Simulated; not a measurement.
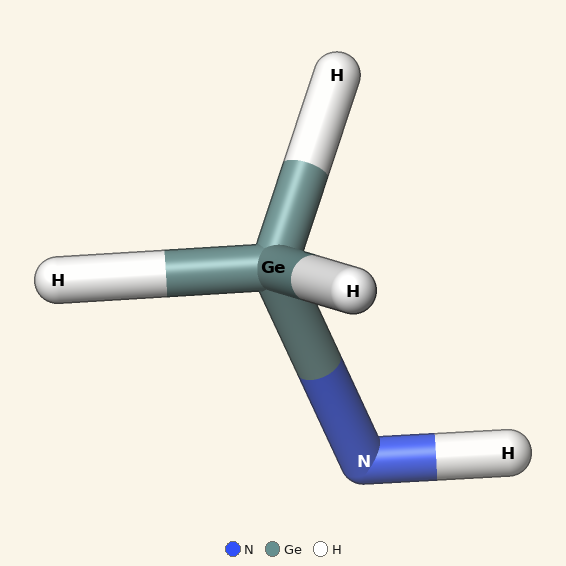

The picture shows the input geometry.

The calculation was set up as follows.

```yaml
crystal:
  periodic: [false, false, false]
  atoms:
    - {symbol: N, position_ang: [0.437034, -1.307536, 0.482915]}
    - {symbol: Ge, position_ang: [-0.255153, 0.259107, -0.266129]}
    - {symbol: H, position_ang: [1.181481, -1.042066, 1.137482]}
    - {symbol: H, position_ang: [-1.369156, -0.144458, -1.237907]}
    - {symbol: H, position_ang: [0.864185, 1.010214, -1.013407]}
    - {symbol: H, position_ang: [-0.816391, 1.160738, 0.850844]}
basis:
  gaussian: {orbitals: def2-SVP}
magnetization: {spin_polarized: false, initial_magnetization: 1}
hamiltonian: {xc: {name: revPBE}}
md: {timestep: 2 fs, n_steps: 20, ensemble: nvt_nose_hoover, temperature: 500, initial_velocities: maxwell_boltzmann, seed: 565}
```

Command:

```sh
dft run in.yaml --threads 2 --pin off --events-out ev --progress --plain --max-ram 32768MiB --backend cpu
```

What the program printed (its end):

```
mean field -58057.99808957 eV, -2133.5920766673 hartree, gradient 1.2e-5 eV, S^2 0.750000; 4 other end points of the search recorded, 0 dependent functions left out
the calculation of the forces begins
reference -58057.99812841 eV, -2133.5920780946 hartree; 22, 21 occupied and 44, 45 virtual orbitals, 755 factors
md step    20: t =    40.00 fs  T =   416.4 K  F+E_penalty+E_count = -58057.99808957 eV  E_kin = 0.215308 eV  conserved = -58057.79280550 eV  (62 SCF iters)
Total energy: -58057.99812841 eV, -2133.5920780946 hartree
Atom 0 at     0.420855    -1.310494     0.561005 Å, force    -0.752299     0.040641    -0.129223 eV/Å
Atom 1 at    -0.253690     0.263907    -0.273579 Å, force     0.379862     0.359172     0.264080 eV/Å
Atom 2 at     1.446727    -1.394557     0.522471 Å, force     0.487937     0.186778    -0.137676 eV/Å
Atom 3 at    -1.312206    -0.171541    -1.353580 Å, force     0.219053     0.052202     0.235559 eV/Å
Atom 4 at     0.834261     1.268623    -0.930884 Å, force    -0.544877    -0.481085     0.295599 eV/Å
Atom 5 at    -0.989291     0.977137     0.950664 Å, force     0.210323    -0.157708    -0.528338 eV/Å
Dipole moment:     0.187858     0.156806    -0.134424 e Å
```

The run converged.

Cost: the run behind this (6 atoms in its input) took 39 s on 2 threads (processor not recorded). The program was a development build.
